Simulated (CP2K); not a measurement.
# A workflow on AlCl (aluminium monochloride), part 2 of 2

CP2K 2026.2. Earlier steps stand in the parts before.

## (3) The doublet anion: energy and forces at AM1 (run 2)

Contents of mol.inp:

```
&GLOBAL
  PROJECT_NAME mol
  RUN_TYPE ENERGY_FORCE
  PRINT_LEVEL MEDIUM
&END GLOBAL
&FORCE_EVAL
  METHOD QS
  &DFT
    CHARGE -1
    MULTIPLICITY 2
    UKS T
    &QS
      METHOD AM1
      EPS_DEFAULT 1.0E-10
      &SE
        &COULOMB
          CUTOFF [angstrom] 50
          RC_RANGE [angstrom] 0
        &END COULOMB
        &EXCHANGE
          CUTOFF [angstrom] 50
          RC_RANGE [angstrom] 0
        &END EXCHANGE
      &END SE
    &END QS
    &POISSON
      PERIODIC NONE
      POISSON_SOLVER ANALYTIC
    &END POISSON
    &SCF
      SCF_GUESS ATOMIC
      EPS_SCF 1.0E-06
      MAX_SCF 80
      &DIAGONALIZATION
        ALGORITHM STANDARD
      &END DIAGONALIZATION
      &MIXING
        METHOD DIRECT_P_MIXING
        ALPHA 0.4
      &END MIXING
    &END SCF
    &PRINT
      &MOMENTS
        PERIODIC F
        REFERENCE COM
        MAX_MOMENT 1
      &END MOMENTS
      &MO ON
        ENERGIES T
        OCCUPATION_NUMBERS T
        NDIGITS 6
        &EACH
          QS_SCF 0
        &END EACH
        ADD_LAST NUMERIC
      &END MO
      &HIRSHFELD OFF
      &END HIRSHFELD
    &END PRINT
  &END DFT
  &SUBSYS
    &CELL
      ABC 8 8 9.8
      PERIODIC NONE
    &END CELL
    &COORD
      Al     4.000000     4.000000     4.132093
      Cl     4.000000     4.000000     5.967907
    &END COORD
    &TOPOLOGY
      &CENTER_COORDINATES
      &END CENTER_COORDINATES
    &END TOPOLOGY
  &END SUBSYS
  &PRINT
    &FORCES ON
    &END FORCES
  &END PRINT
&END FORCE_EVAL
```

Launch:

```console
OMP_NUM_THREADS=1 cp2k.psmp -i mol.inp > mol.out 2>&1
```

Standard output, cut to the lines that bear on the results:

```text
CP2K| version string:                                       CP2K version 2026.2
[...]
 GLOBAL| Method name                                                        CP2K
[...]
 GLOBAL| Run type                                                   ENERGY_FORCE
[...]
                             - Atoms:                                          2
[...]
                             - Spherical basis functions:                      8
[...]
 Number of electrons:                                                          6
[...]
     1 P_Mix/Diag. 0.40E+00    0.0     0.56250000       -14.7742324894 -1.48E+01
[...]
    17 DIIS/Diag.  0.92E-07    0.0     0.00000061       -15.6064667855 -4.72E-12
  *** SCF run converged in    17 steps ***
  Core-core repulsion energy [eV]:                            137.33187584479253
  Core Hamiltonian energy [eV]:                              -711.76095026600626
  Two-electron integral energy [eV]:                          299.51103215276339
  Electronic energy [eV]:                                    -562.00543418962457
  Total energy [eV]:                                         -424.67355834483197
  Atomic reference energy [eV]:                               423.32338365518154
  Heat of formation [kcal/mol]:                               -31.13577047898523
[...]
 SE_DIPOLE| Moment [Debye]          0.00000000      -0.00000000      -6.53156170
 SE_DIPOLE| Derivative [a.u.]       0.00000000       0.00000000       0.00000000
 ENERGY| Total FORCE_EVAL ( QS ) energy [hartree]            -15.606466785499919
 FORCES| Atomic forces [hartree/bohr]
 FORCES|   Atom     x               y               z               |f|
 FORCES|      1 -0.00000000E+00 -2.77597207E-18 -1.34004250E-02   1.34004250E-02
 FORCES|      2 -0.00000000E+00  2.77597207E-18  1.34004250E-02   1.34004250E-02
 FORCES| Sum     0.00000000E+00  0.00000000E+00  0.00000000E+00
 FORCES| Total atomic force                                       0.00000000E+00
[...]
```

It took 0.28 s on 1 thread of Arm Neoverse V1, shared host.

## (4) The doublet anion: a geometry optimisation at AM1 (run 3)

Contents of gas.inp:

```
&FORCE_EVAL
    METHOD Quickstep
    &DFT
        CHARGE -1
        MULTIPLICITY 2
        LSD T
        &QS
            METHOD AM1
            EPS_DEFAULT 1.0E-10
            &SE
                &COULOMB
                    CUTOFF [angstrom] 50
                    RC_RANGE [angstrom] 0
                &END COULOMB
                &EXCHANGE
                    CUTOFF [angstrom] 50
                    RC_RANGE [angstrom] 0
                &END EXCHANGE
            &END SE
        &END QS
        &POISSON
            PERIODIC NONE
            POISSON_SOLVER ANALYTIC
        &END POISSON
        &SCF
            SCF_GUESS ATOMIC
            EPS_SCF 1.0E-06
            MAX_SCF 80
            &DIAGONALIZATION
                ALGORITHM STANDARD
            &END DIAGONALIZATION
            &MIXING
                METHOD DIRECT_P_MIXING
                ALPHA 0.4
            &END MIXING
        &END SCF
        &PRINT
            &MOMENTS
                PERIODIC F
                REFERENCE COM
                MAX_MOMENT 1
            &END MOMENTS
            &MULLIKEN OFF
            &END MULLIKEN
            &HIRSHFELD OFF
            &END HIRSHFELD
        &END PRINT
    &END DFT
    ! structure
    &SUBSYS
        &CELL
            ABC [angstrom] 8 8 9.8
            PERIODIC NONE
        &END CELL
        &COORD
            Al     4.000000     4.000000     4.132093
            Cl     4.000000     4.000000     5.967907
        &END COORD
        &TOPOLOGY
            &CENTER_COORDINATES
            &END CENTER_COORDINATES
        &END TOPOLOGY
    &END SUBSYS
&END FORCE_EVAL

! ionic moves
&MOTION
    &GEO_OPT
        OPTIMIZER BFGS
        MAX_ITER 100
        MAX_FORCE 4.5E-04
        RMS_FORCE 3.0E-04
    &END GEO_OPT
    ! extra output
    &PRINT
        &TRAJECTORY
            &EACH
                GEO_OPT 1
            &END EACH
        &END TRAJECTORY
        &FORCES ON
            &EACH
                GEO_OPT 1
            &END EACH
        &END FORCES
        &RESTART OFF
        &END RESTART
        &RESTART_HISTORY OFF
        &END RESTART_HISTORY
    &END PRINT
&END MOTION

&GLOBAL
    PROJECT_NAME gas
    RUN_TYPE GEO_OPT
    PRINT_LEVEL LOW
&END GLOBAL
```

Launch:

```console
OMP_NUM_THREADS=1 cp2k.psmp -i gas.inp > gas.out 2>&1
```

Standard output, cut to the lines that bear on the results:

```text
CP2K| version string:                                       CP2K version 2026.2
[...]
 GLOBAL| Method name                                                        CP2K
[...]
 GLOBAL| Run type                                                        GEO_OPT
[...]
                             - Atoms:                                          2
[...]
                             - Spherical basis functions:                      8
[...]
 Number of electrons:                                                          6
[...]
     1 P_Mix/Diag. 0.40E+00    0.0     0.56250000       -14.7742324894 -1.48E+01
[...]
  *** SCF run converged in    17 steps ***
[...]
 ENERGY| Total FORCE_EVAL ( QS ) energy [hartree]            -15.606466785499919
[...]
 OPT| Step number                                                              0
[...]
 OPT| Total energy [hartree]                                      -15.6064667855
[...]
 OPT| Step number                                                              2
[...]
 OPT| Total energy [hartree]                                      -15.6067901980
[...]
 OPT| Step number                                                              3
[...]
 OPT| Total energy [hartree]                                      -15.6067907335
[...]
 ***                    GEOMETRY OPTIMIZATION COMPLETED                      ***
[...]
     9 DIIS/Diag.  0.32E-06    0.0     0.00000076       -15.6067907335 -3.27E-12
  *** SCF run converged in     9 steps ***
  Core-core repulsion energy [eV]:                            135.88699917285996
  Core Hamiltonian energy [eV]:                              -712.55373571223390
  Two-electron integral energy [eV]:                          303.96872624189132
  Electronic energy [eV]:                                    -560.56937259128836
  Total energy [eV]:                                         -424.68237341842826
  Atomic reference energy [eV]:                               423.32338365518154
  Heat of formation [kcal/mol]:                               -31.33905092139901
[...]
 SE_DIPOLE| Moment [Debye]          0.00000000       0.00000000      -6.39797678
 SE_DIPOLE| Derivative [a.u.]       0.00000000       0.00000000       0.00000000
 ENERGY| Total FORCE_EVAL ( QS ) energy [hartree]            -15.606790733507863
[...]
```

Wall time 0.36 s (1 thread of Arm Neoverse V1, shared host).

Steps, from the record of the run:

```tsv
step	energy from the first frame kept (eV)	largest force (eV/Å)
1	0.0000	0.2262
2	-0.0010	0.0258
3	-0.0011	0.0012
4	-0.0011	0.0012
```

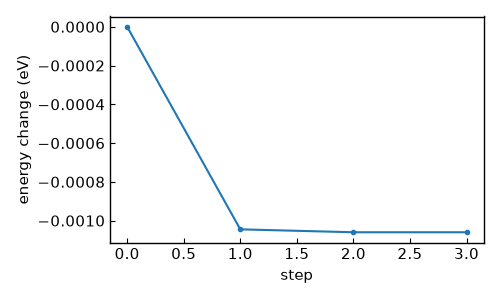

Energy along the run.

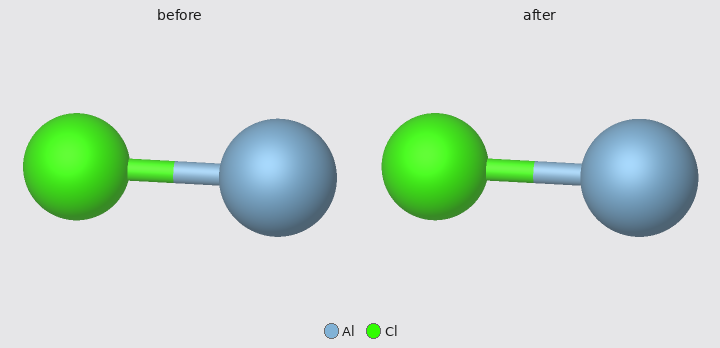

Before and after, at one scale.

After the run. Bond lengths: Al1–Cl2 1.862 Å.

## (5) Energy and forces at AM1 (run 4)

Contents of molecule.inp:

```
&global
   project molecule
   run_type ENERGY_FORCE
   print_level MEDIUM
&end

&force_eval
   method QUICKSTEP
   &dft
      &qs
         method AM1
         eps_default 1.0E-10
         &se
            &coulomb
               cutoff [angstrom] 50
               rc_range [angstrom] 0
            &end
            &exchange
               cutoff [angstrom] 50
               rc_range [angstrom] 0
            &end
         &end
      &end
      &poisson
         periodic NONE
         poisson_solver ANALYTIC
      &end
      &scf
         scf_guess ATOMIC
         eps_scf 1.0E-06
         max_scf 100
         added_mos 2
         &diagonalization
            algorithm STANDARD
         &end
         &mixing
            method DIRECT_P_MIXING
            alpha 0.4
         &end
      &end
      &print
         &moments
            periodic F
            reference COM
            max_moment 1
         &end
         &mo ON
            energies T
            occupation_numbers T
            ndigits 6
            &each
               qs_scf 0
            &end
            add_last NUMERIC
         &end
         &hirshfeld OFF
         &end
      &end
   &end
   &subsys
      &cell
         abc 8 8 9.9
         periodic NONE
      &end
      &coord
         Al     4.000000     4.000000     3.968775
         Cl     4.000000     4.000000     5.831225
      &end
      &topology
         &center_coordinates
         &end
      &end
   &end
   &print
      &forces ON
      &end
   &end
&end
```

Launch:

```console
OMP_NUM_THREADS=1 cp2k.psmp -i molecule.inp -o molecule.out
```

Standard output, cut to the lines that bear on the results:

```text
CP2K| version string:                                       CP2K version 2026.2
[...]
 GLOBAL| Method name                                                        CP2K
[...]
 GLOBAL| Run type                                                   ENERGY_FORCE
[...]
                             - Atoms:                                          2
[...]
                             - Spherical basis functions:                      8
[...]
 Number of electrons:                                                         10
[...]
     1 P_Mix/Diag. 0.40E+00    0.0     1.21161453       -14.4750059530 -1.45E+01
[...]
    15 DIIS/Diag.  0.12E-06    0.0     0.00000007       -15.5897282797 -3.96E-12
  *** SCF run converged in    15 steps ***
  Core-core repulsion energy [eV]:                            135.88696695650557
  Core Hamiltonian energy [eV]:                              -695.84878761589687
  Two-electron integral energy [eV]:                          271.48748044474155
  Electronic energy [eV]:                                    -560.10504739352598
  Total energy [eV]:                                         -424.21808043702049
  Atomic reference energy [eV]:                               423.32338365518154
  Heat of formation [kcal/mol]:                               -20.63219956732850
[...]
 SE_DIPOLE| Moment [Debye]         -0.00000000       0.00000000      -0.72275660
 SE_DIPOLE| Derivative [a.u.]       0.00000000       0.00000000       0.00000000
 ENERGY| Total FORCE_EVAL ( QS ) energy [hartree]            -15.589728279651982
 FORCES| Atomic forces [hartree/bohr]
 FORCES|   Atom     x               y               z               |f|
 FORCES|      1 -1.41987452E-19  1.08109084E-16  1.33169025E-02   1.33169025E-02
 FORCES|      2  1.41987452E-19 -1.08109084E-16 -1.33169025E-02   1.33169025E-02
 FORCES| Sum     0.00000000E+00  0.00000000E+00  0.00000000E+00
 FORCES| Total atomic force                                       0.00000000E+00
[...]
```

It took 0.28 s on 1 thread of Arm Neoverse V1, shared host.

## (6) Summary of results

The summary covers parts 1 to 2.

| quantity | value |
| --- | --- |
| run 1, AM1: total energy at the end | -15.59008 Eh |
| run 1, AM1: dipole moment | 0.89 D |
| run 1, AM1: bond length | 1.836 Å |
| run 1, AM1: heat of formation | -20.9 kcal/mol |
| doublet anion, run 2: total energy | -15.60647 Eh |
| doublet anion, run 2: HOMO energy (highest over α and β) | -0.54 eV |
| doublet anion, run 2: heat of formation at this unrelaxed shape | -31.1 kcal/mol |
| doublet anion, run 2: largest force on an atom | 0.689 eV/Å |
| doublet anion, run 3: total energy at the end | -15.60679 Eh |
| doublet anion, run 3: bond length | 1.862 Å |
| doublet anion, run 3: heat of formation | -31.3 kcal/mol |
| run 4, AM1: total energy | -15.58973 Eh |
| run 4, AM1: dipole moment | 0.72 D |
| run 4, AM1: HOMO energy | -8.79 eV |
| run 4, AM1: LUMO energy | -0.38 eV |
| run 4, AM1: HOMO–LUMO gap | 8.41 eV |
| run 4, AM1: heat of formation at this unrelaxed shape | -20.6 kcal/mol |
| run 4, AM1: largest force on an atom | 0.685 eV/Å |
| adiabatic electron affinity (to the doublet anion, no zero-point term) | 0.455 eV |

What this shows: The adiabatic electron affinity (to the doublet anion, no zero-point term) is 0.45 eV (10.5 kcal/mol). The largest force (run 4, AM1) is 0.68 eV/Å: the shape isn't a stationary point for this species at this level. The optimisation (run 1, AM1) took 14 steps. Experiment gives 2.130 Å for the bond length (Huber and Herzberg, Constants of Diatomic Molecules), so the computed value is 0.294 Å (14 %) too low. The optimisation (doublet anion, run 3) took 3 steps.
